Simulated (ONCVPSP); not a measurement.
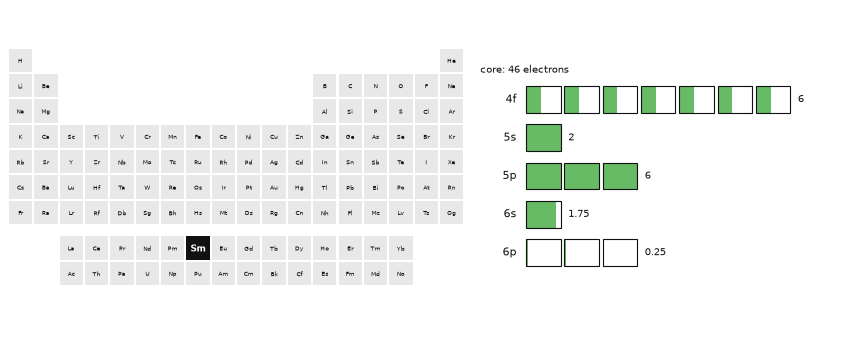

Fig. 1: Left, the place of samarium in the periodic table; right, the valence shells of the reference configuration: a box for each of the 2l + 1 orbitals, shaded by the share of the shell that is filled, with the electron count at the right.

# Pseudopotential generation, with input and output: Sm

System: samarium (Sm, Z = 62), core [Kr] 4d10, reference valence 4f6 5s2 5p6 6s1.75 6p0.25, valence charge 16.
Method: ONCV potential, PBEsol, scalar-relativistic, made with ONCVPSP 4.0.1.

Output (extracts):
```
ONCVPSP  (Optimized Norm-Conservinng Vanderbilt PSeudopotential)
scalar-relativistic version 4.0.1

#   n    l    f        energy (Ha)
    1    0    2.00    -1.7147429E+03
    2    0    2.00    -2.8022656E+02
    2    1    6.00    -2.4999757E+02
    3    0    2.00    -6.1397417E+01
    3    1    6.00    -5.1949236E+01
    3    2   10.00    -3.9154357E+01
    4    0    2.00    -1.2200809E+01
    4    1    6.00    -9.0957789E+00
    4    2   10.00    -4.7412959E+00
    4    3    6.00    -1.0434670E-01
    5    0    2.00    -1.6038680E+00
    5    1    6.00    -8.6677731E-01
    6    0    1.75    -1.3931324E-01
    6    1    0.25    -4.9795066E-02

Reference configufation results
  iterations    37
  all-electron total energy (Ha)   -1.04235130D+04

Begin loop to  construct optimized pseudo wave functions
and semi-local pseudopoentials for all angular momenta

Calculating optimized projector #   1

 for l=   0

    Fraction of norm inside rc  0.971552
    Optimizing pswf for qcut=   6.40 a_B^-1,  ecut=  20.50 Ha
    Residual kinetic energy error=  2.77D-08 Ha

    Energy error per electron        Cutoff
         Ha          eV             Ha
         0.01000     0.27211        8.12
         0.00100     0.02721       11.35
         0.00010     0.00272       13.90
         0.00001     0.00027       16.01

Calculating optimized projector #   2

 for l=   0

    Fraction of norm inside rc  0.078491
    Optimizing pswf for qcut=   6.40 a_B^-1,  ecut=  20.50 Ha
    Residual kinetic energy error=  1.80D-08 Ha

    Energy error per electron        Cutoff
         Ha          eV             Ha
         0.01000     0.27211        5.27
         0.00100     0.02721        9.99
         0.00010     0.00272       13.09
         0.00001     0.00027       15.61

Calculating optimized projector #   1

 for l=   1

    Fraction of norm inside rc  0.836867
    Optimizing pswf for qcut=   6.30 a_B^-1,  ecut=  19.82 Ha
    Residual kinetic energy error=  4.94D-07 Ha

    Energy error per electron        Cutoff
         Ha          eV             Ha
         0.01000     0.27211        4.85
         0.00100     0.02721       11.64
         0.00010     0.00272       15.00
         0.00001     0.00027       17.16

Calculating optimized projector #   2

 for l=   1

    Fraction of norm inside rc  0.025565
    Optimizing pswf for qcut=   6.30 a_B^-1,  ecut=  19.82 Ha
    Residual kinetic energy error=  1.77D-07 Ha

    Energy error per electron        Cutoff
         Ha          eV             Ha
         0.01000     0.27211        2.92
         0.00100     0.02721        5.08
         0.00010     0.00272       12.28
         0.00001     0.00027       15.65

WARNING wellstate: moderately localized bound state found for n= 5 l=  2
WARNING scattering state with energy  0.05000000
WARNING will be used for the first projector

   Wellstate for l =  2  n =  6
     eigenvalue =   0.0500
     asymptotic potential =   0.5500
     half-point radius = 23.6272

   Wellstate for l =  2  n =  8
     eigenvalue =   3.1500
     asymptotic potential =   3.6500
     half-point radius =  4.5526

Calculating optimized projector #   1

 for l=   2

    Fraction of norm inside rc  0.067550
    Optimizing pswf for qcut=   3.90 a_B^-1,  ecut=   7.60 Ha
    Residual kinetic energy error=  6.59D-05 Ha

    Energy error per electron        Cutoff
         Ha          eV             Ha
         0.01000     0.27211        3.34
         0.00100     0.02721        5.46
         0.00010     0.00272        7.30
         0.00001     0.00027       18.81

Calculating optimized projector #   2

 for l=   2

    Fraction of norm inside rc  0.162163
    Optimizing pswf for qcut=   3.90 a_B^-1,  ecut=   7.60 Ha
    Residual kinetic energy error=  7.94D-03 Ha

    Energy error per electron        Cutoff
         Ha          eV             Ha
         0.01000     0.27211        7.46
         0.00100     0.02721       10.05
         0.00010     0.00272       26.66
         0.00001     0.00027       46.41

   Wellstate for l =  3  n =  5
     eigenvalue =   0.6957
     asymptotic potential =   1.1957
     half-point radius =  4.6445

Calculating optimized projector #   1

 for l=   3

    Fraction of norm inside rc  0.540776
    Optimizing pswf for qcut=  18.19 a_B^-1,  ecut= 165.42 Ha
    Residual kinetic energy error=  8.43D-05 Ha

    Energy error per electron        Cutoff
         Ha          eV             Ha
         0.01000     0.27211      122.85
         0.00100     0.02721      141.42
         0.00010     0.00272      161.32

Calculating optimized projector #   2

 for l=   3

    Fraction of norm inside rc  0.045857
    Optimizing pswf for qcut=  18.19 a_B^-1,  ecut= 165.42 Ha
    Residual kinetic energy error=  2.60D-06 Ha

    Energy error per electron        Cutoff
         Ha          eV             Ha
         0.01000     0.27211      100.53
         0.00100     0.02721      125.14
         0.00010     0.00272      143.62
         0.00001     0.00027      157.64

Construct Vanderbilt / Kleinmman-Bylander projectors

B matrix Hermiticity error, ll=   0
   1   2    1.0521E-04

  Orthonormal projector coefficients  2.1469E+01  1.6568E+00

B matrix Hermiticity error, ll=   1
   1   2    3.5115E-05

  Orthonormal projector coefficients  1.5044E+01  7.6228E-01

B matrix Hermiticity error, ll=   2
   1   2   -5.4506E-05

  Orthonormal projector coefficients  1.1398E+01  1.1194E+00

B matrix Hermiticity error, ll=   3
   1   2    1.2379E-04

  Orthonormal projector coefficients -1.6811E+01 -5.5930E+00

Model core correction analysis
  based on d2Exc/dn_idn_j

d2excae - all-electron derivatives

   -1.783009D-02   -1.285714D-02   -1.006647D-02   -1.658772D-03
   -6.788626D-04
   -1.285685D-02   -2.488615D-02   -2.176919D-02   -1.501941D-03
   -7.333022D-04
   -1.006622D-02   -2.176918D-02   -2.214886D-02   -2.868765D-03
   -8.862378D-04
   -1.658341D-03   -1.501665D-03   -2.868080D-03   -2.706564D-02
   -2.109144D-02
   -6.785655D-04   -7.333182D-04   -8.861963D-04   -2.107395D-02
   -2.856749D-02

d2excps - pseudofunction derivatives with no core correction

   -4.669055D-02   -2.233397D-02   -1.430608D-02   -2.400338D-03
   -9.187979D-04
   -2.233444D-02   -2.599561D-02   -2.258670D-02   -1.665006D-03
   -7.968880D-04
   -1.430617D-02   -2.258669D-02   -2.298827D-02   -2.973446D-03
   -9.412987D-04
   -2.399978D-03   -1.664744D-03   -2.972762D-03   -2.707871D-02
   -2.109650D-02
   -9.185212D-04   -7.969073D-04   -9.412591D-04   -2.107902D-02
   -2.857004D-02

rms 2nd derivative error    6.490268E-03

amplitude prefactor, scale prefactor
   18.3148    1.0926

d2excps - pseudofunction derivatives with core correction

   -2.228228D-02   -1.480903D-02   -1.112682D-02   -1.772663D-03
   -7.310124D-04
   -1.480881D-02   -2.229341D-02   -2.075796D-02   -1.346373D-03
   -6.838098D-04
   -1.112657D-02   -2.075785D-02   -2.214780D-02   -2.803173D-03
   -8.834995D-04
   -1.772233D-03   -1.346086D-03   -2.802485D-03   -2.705324D-02
   -2.108691D-02
   -7.307160D-04   -6.838202D-04   -8.834583D-04   -2.106942D-02
   -2.856652D-02

rms 2nd derivative error    1.241803E-03

Pseudoatom total energy  -81.742318

Diagnostic tests using Vanderbilt-Kleinman-Bylander pseudopotentials
  1 or more projectors used as specified by nproj input data

   l    rcore       rmatch      e in        delta e   norm test  slope test

   0   2.4598896   2.5345772  -1.6038680   0.0000007   1.0001174   1.0001085
   0   2.4598896   2.5345772  -0.1393132   0.0000007   1.0000181   1.0000149

   1   2.2087775   2.2758407  -0.8667773  -0.0000013   1.0000874   1.0000940
   1   2.2087775   2.2758407  -0.0497951   0.0000008   1.0000301   1.0000266

   2   2.4598896   2.5345772   0.0500000   0.0000003   1.0000287   1.0000287
   2   2.4598896   2.5345772   3.1500000   0.0000510   1.0000233   1.0000233

   3   0.9004402   0.9277795  -0.1043467   0.0001235   1.0002921   1.0001306
   3   0.9004402   0.9277795   0.6956533   0.0000071   1.0005434   1.0005434

 Testing for bound ghosts
   n   l    E NL Schr. Eq   E Basis Diag.   E Cutoff

       0                      -26.779255     31.56  WARNING - GHOST(-)
   1   0       -1.603867       -1.603838     31.56
   2   0       -0.139313       -0.121491     31.56

       1                      -11.631309     45.77  WARNING - GHOST(-)
   2   1       -0.866779       -0.866757     45.77
   3   1       -0.049794        0.042139     45.77

   3   2       -0.071709       -0.064048     56.94

   4   3       -0.104223       -0.069298    607.96

 Testing for highly-localized positive-energy ghosts
       l    <radius>/rc     E Basis Diag.   E Cutoff

       0        0.451514        2.393991     31.56  WARNING - GHOST(+)

       2        0.216366        2.382809     56.94  WARNING - GHOST(+)

Test configuration 0

   n   l     f        eae           eps        diff
   1   0  2.0000-1714.74288536
   2   0  2.0000 -280.22655526
   2   1  6.0000 -249.99756844
   3   0  2.0000  -61.39741716
   3   1  6.0000  -51.94923633
   3   2 10.0000  -39.15435690
   4   0  2.0000  -12.20080866
   4   1  6.0000   -9.09577892
   4   2 10.0000   -4.74129592
   4   3  6.0000   -0.10434670   -0.10422317    1.24D-04
   5   0  2.0000   -1.60386805   -1.60386739    6.55D-07
   5   1  6.0000   -0.86677731   -0.86677861   -1.30D-06
   6   0  1.7500   -0.13931324   -0.13931251    7.29D-07
   6   1  0.2500   -0.04979507   -0.04979431    7.61D-07

    Total energies and differences
      AE_ref= -1.04235130D+04  AE_tst= -1.04235130D+04  dif=  0.00D+00
      PS_ref= -8.17423183D+01  PS_tst= -8.17423183D+01  dif=  1.14D-13
      PSP excitation error= -1.14D-13

Test configuration 1

   n   l     f        eae           eps        diff
   1   0  2.0000-1714.73071698
   2   0  2.0000 -280.21450617
   2   1  6.0000 -249.98550770
   3   0  2.0000  -61.38553954
   3   1  6.0000  -51.93735562
   3   2 10.0000  -39.14245776
   4   0  2.0000  -12.18882821
   4   1  6.0000   -9.08376851
   4   2 10.0000   -4.72923595
   4   3  6.0000   -0.09220479   -0.09202880    1.76D-04
   5   0  2.0000   -1.59124531   -1.59128436   -3.90D-05
   5   1  6.0000   -0.85427839   -0.85429649   -1.81D-05
   6   0  2.0000   -0.13233109   -0.13233283   -1.75D-06

    Total energies and differences
      AE_ref= -1.04235130D+04  AE_tst= -1.04235353D+04  dif= -2.23D-02
      PS_ref= -8.17423183D+01  PS_tst= -8.17645732D+01  dif= -2.23D-02
      PSP excitation error= -6.28D-05

Test configuration 2

   n   l     f        eae           eps        diff
   1   0  2.0000-1714.95616508
   2   0  2.0000 -280.43888387
   2   1  6.0000 -250.21002372
   3   0  2.0000  -61.60855390
   3   1  6.0000  -52.16039869
   3   2 10.0000  -39.36562733
   4   0  2.0000  -12.41236731
   4   1  6.0000   -9.30750280
   4   2 10.0000   -4.95328144
   4   3  6.0000   -0.31664111   -0.31654946    9.17D-05
   5   0  2.0000   -1.81823721   -1.81813350    1.04D-04
   5   1  6.0000   -1.08067787   -1.08071728   -3.94D-05
   6   0  1.0000   -0.30927847   -0.30926746    1.10D-05

    Total energies and differences
      AE_ref= -1.04235130D+04  AE_tst= -1.04233158D+04  dif=  1.97D-01
      PS_ref= -8.17423183D+01  PS_tst= -8.15452962D+01  dif=  1.97D-01
      PSP excitation error=  2.11D-04

Test configuration 3

   n   l     f        eae           eps        diff
   1   0  2.0000-1715.22033636
   2   0  2.0000 -280.70129655
   2   1  6.0000 -250.47262991
   3   0  2.0000  -61.86891563
   3   1  6.0000  -52.42080051
   3   2 10.0000  -39.62621867
   4   0  2.0000  -12.67341177
   4   1  6.0000   -9.56881002
   4   2 10.0000   -5.21499389
   4   3  6.0000   -0.57832354   -0.57849711   -1.74D-04
   5   0  2.0000   -2.08300635   -2.08272356    2.83D-04
   5   1  6.0000   -1.34324387   -1.34327838   -3.45D-05

    Total energies and differences
      AE_ref= -1.04235130D+04  AE_tst= -1.04229120D+04  dif=  6.01D-01
      PS_ref= -8.17423183D+01  PS_tst= -8.11414093D+01  dif=  6.01D-01
      PSP excitation error=  1.36D-04

Test configuration 4

   n   l     f        eae           eps        diff
   1   0  2.0000-1714.82141889
   2   0  2.0000 -280.30421832
   2   1  6.0000 -250.07529754
   3   0  2.0000  -61.47390843
   3   1  6.0000  -52.02574662
   3   2 10.0000  -39.23099537
   4   0  2.0000  -12.27802072
   4   1  6.0000   -9.17319368
   4   2 10.0000   -4.81904409
   4   3  6.0000   -0.18250811   -0.18286420   -3.56D-04
   5   0  2.0000   -1.68524937   -1.68497978    2.70D-04
   5   1  6.0000   -0.94688971   -0.94675498    1.35D-04
   6   1  2.0000   -0.08253566   -0.08253058    5.08D-06

    Total energies and differences
      AE_ref= -1.04235130D+04  AE_tst= -1.04233500D+04  dif=  1.63D-01
      PS_ref= -8.17423183D+01  PS_tst= -8.15794954D+01  dif=  1.63D-01
      PSP excitation error=  1.89D-04
```

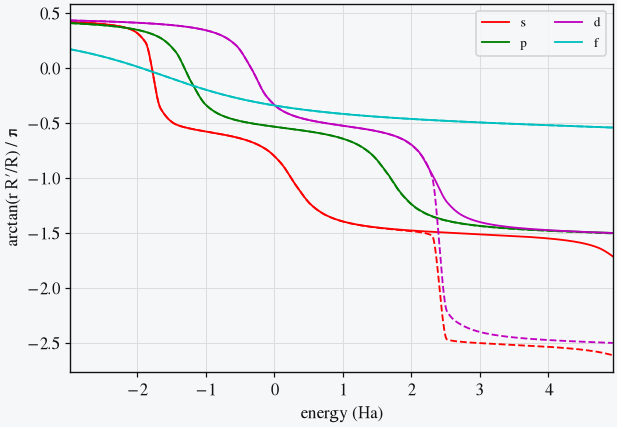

Fig. 2: Unwrapped phase arctan(r R′/R) in units of π against energy, all-electron (solid) and pseudo (dashed); the pseudo phase is matched to the all-electron one at the reference energy. Here R(r) is the radial function. A near-vertical step is a level narrower than the spacing of the points behind the curves.

- Range over which the phases agree within 0.05 rad: s: up to about 2.2 Ha; p: over the whole range drawn; d: up to about 2.3 Ha; f: over the whole range drawn.
- Ghost states: Going away from the reference energies, the phases part by more than π/2 in: s at about 2.4 Ha (above its reference energy, pseudo phase lower, at the flagged ghost); d at about 2.4 Ha (above its reference energy, pseudo phase lower, at the flagged ghost). Such a step is either a state that only one of the two atoms has or an ordinary level shifted in energy. The separate test gives: GHOST(-) flagged for s at -728.7 eV, p at -316.5 eV; GHOST(+) flagged for s at 65.1 eV, d at 64.8 eV. The bound ghosts lie below the range of the plot.

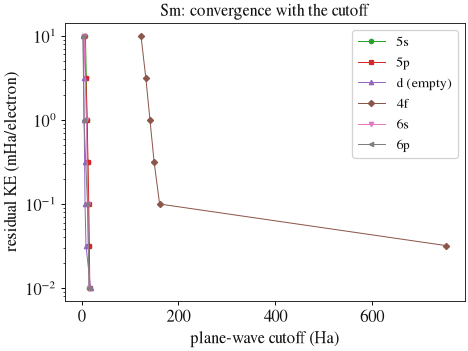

Fig. 3: Residual kinetic energy of the pseudo-waves (the first of each channel, and further valence shells) beyond the plane-wave cutoff, as the generator prints it.

- Hardest wave at 1 mHa per electron: 4f, with rc = 0.90 bohr and qcut = 18.2 1/bohr. The optimisation minimises, but can't always remove, the kinetic energy above qcut²/2 = 165.6 Ha, and a larger rc would as a rule soften the wave at some cost in transferability.
- Cutoffs for the occupied states: 141 Ha for 1 mHa and 161 Ha for 0.1 mHa per electron. The first is set by 4f.
- Cutoffs for 1 mHa per electron: 4f: 141 Ha; 5p: 12 Ha; 5s: 11 Ha; 6s: 10.0 Ha; d (empty): 5.5 Ha; 6p: 5.1 Ha. The potential isn't sound: its ghost test gives GHOST(-) flagged for s at -728.7 eV, p at -316.5 eV; GHOST(+) flagged for s at 65.1 eV, d at 64.8 eV.

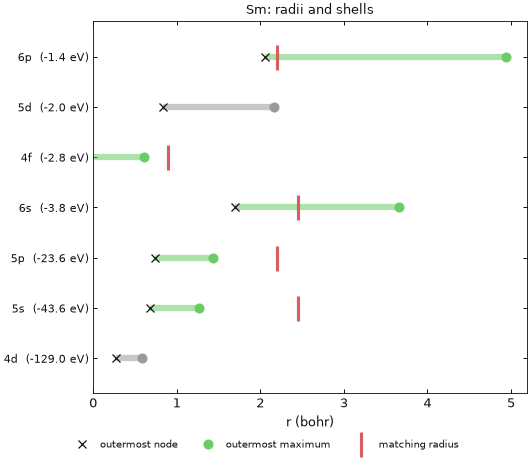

Fig. 4: Outer shells of the all-electron reference atom: each bar runs from the outermost node (or the nucleus) to the outermost maximum of u(r); the tick is the radius chosen for the pseudo-wave. Shells without a tick have no pseudo-wave of their own. Levels, nodes and maxima are from ld1.x, scalar-relativistic.

- Radii against the shells: 5s: 2.45 bohr, outside the maximum; 5p: 2.20 bohr, outside the maximum; 6s: 2.45 bohr, between node and maximum; 4f: 0.90 bohr, outside the maximum; 6p: 2.20 bohr, between node and maximum.

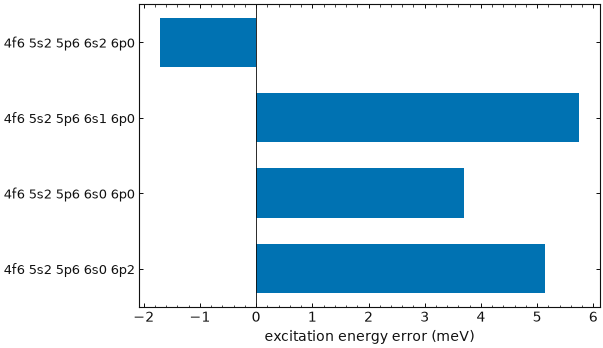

Fig. 5: Errors, all-electron minus pseudo, of the energies of valence configurations relative to the unpolarised reference 4f6 5s2 5p6 6s1.75 6p0.25.

- Worst configuration: 4f6 5s2 5p6 6s1 6p0 (charge +1): the error is +5.7 meV on an all-electron energy of +5.37 eV relative to the reference, or 0.11 %.
- Configurations within 10 meV and within 50 meV: 4 and 4 of 4.
- Errors in meV: 4f6 5s2 5p6 6s2 6p0: -1.7; 4f6 5s2 5p6 6s1 6p0: +5.7; 4f6 5s2 5p6 6s0 6p0: +3.7; 4f6 5s2 5p6 6s0 6p2: +5.1.

Input file:
```
# ATOM AND REFERENCE CONFIGURATION
# atsym  z   nc   nv     iexc    psfile
  Sm 62.00    9    5  -116133      upf
#
#   n    l    f
    1    0    2.00
    2    0    2.00
    2    1    6.00
    3    0    2.00
    3    1    6.00
    3    2   10.00
    4    0    2.00
    4    1    6.00
    4    2   10.00
    4    3    6.00
    5    0    2.00
    5    1    6.00
    6    0    1.75
    6    1    0.25
#
# PSEUDOPOTENTIAL AND OPTIMIZATION
# lmax
    3
#
#   l,   rc,      ep,       ncon, nbas, qcut
    0    2.45    0.00    4    7    6.40
    1    2.20    0.00    4    7    6.30
    2    2.45    0.05    4    8    3.90
    3    0.90    0.00    4    9   18.20
#
# LOCAL POTENTIAL
# lloc, lpopt,  rc(5),   dvloc0
    4    5    0.65    2.00
#
# VANDERBILT-KLEINMAN-BYLANDER PROJECTORs
# l, nproj, debl
    0    2    0.60
    1    2    2.10
    2    2    3.10
    3    2    0.80
#
# MODEL CORE CHARGE
# icmod, fcfact, rcfact
    2    0.70    0.75
#
# LOG DERIVATIVE ANALYSIS
# epsh1, epsh2, depsh
   -3.00    5.00    0.02
#
# OUTPUT GRID
# rlmax, drl
    6.00    0.01
#
# TEST CONFIGURATIONS
# ncnf
    4
# nvcnf
#   n    l    f
    5
    4    3    6.00
    5    0    2.00
    5    1    6.00
    6    0    2.00
    6    1    0.00
#
    5
    4    3    6.00
    5    0    2.00
    5    1    6.00
    6    0    1.00
    6    1    0.00
#
    5
    4    3    6.00
    5    0    2.00
    5    1    6.00
    6    0    0.00
    6    1    0.00
#
    5
    4    3    6.00
    5    0    2.00
    5    1    6.00
    6    0    0.00
    6    1    2.00
#
```

Command:
```bash
oncvpsp.x < Sm.dat > Sm.out
```

Key numbers:

- outcome: generated, with a ghost state
- cutoffs needed: 141 Ha and 161 Ha (the cutoffs at which the residual kinetic energy of the hardest occupied pseudo-wave falls to 1 and 0.1 mHa per electron)
- ghost test: GHOST(-) flagged for s at -728.7 eV, p at -316.5 eV; GHOST(+) flagged for s at 65.1 eV, d at 64.8 eV
- largest excitation error: +5.7 meV (all-electron minus pseudo) for 4f6 5s2 5p6 6s1 6p0, out of 4 test configurations
- rms error of d²Exc/dni dnj: 6.49 mHa without and 1.24 mHa with the model core
- clearest signs, in the scattering phases, of states that the all-electron atom lacks: s near 2.4 Ha, d near 2.4 Ha
- range over which the phases arctan(r R′/R) at the test radius agree within 0.05 rad (a looser test near the poles than one of phase shifts): s: up to about 2.2 Ha; p: over the whole range computed; d: up to about 2.3 Ha; f: over the whole range computed
- hardware: 1 CPU thread, shared host
- wall time: 6.8 s

Remarks:

The potential has a bound ghost state, so it can't be used as it stands. Warnings of the program, in the generation or the tests: wellstate: moderately localized bound state found for n= 5 l= 2.
